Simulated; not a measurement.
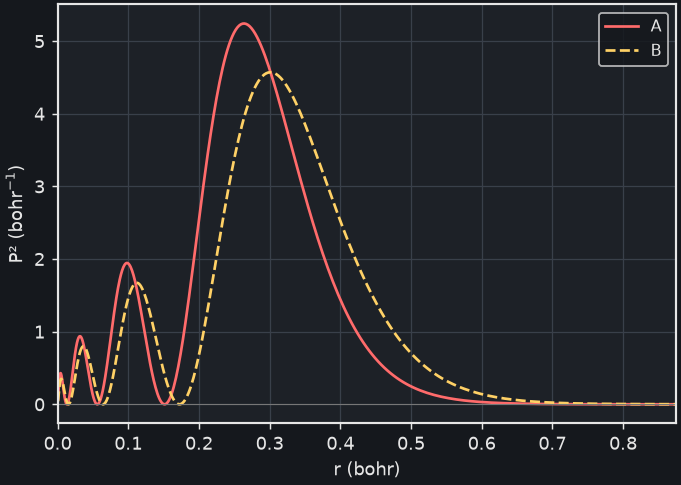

Two nuclei with the same 56 electrons, [Kr] 4d10 4f10 (4f5/2: 6, 4f7/2: 4), were computed: Fm⁴⁴⁺; U³⁶⁺. Level of theory: Dirac Kohn-Sham, PBE, spin-unpolarised, spherical densities, point nucleus. Computed with the in-house radial solver.

The plot shows P² of the 4s orbital in both runs (large components where relativistic).

**Which curve belongs to which run?**

A is Fm⁴⁴⁺ (⟨r⟩ = 0.272 bohr, eigenvalue −3531 eV); B is U³⁶⁺ (⟨r⟩ = 0.313 bohr, eigenvalue −2555 eV). The larger nuclear charge pulls the orbital in.

Two timed runs behind this took 0.12 s of wall time each, on one thread (processor not recorded).
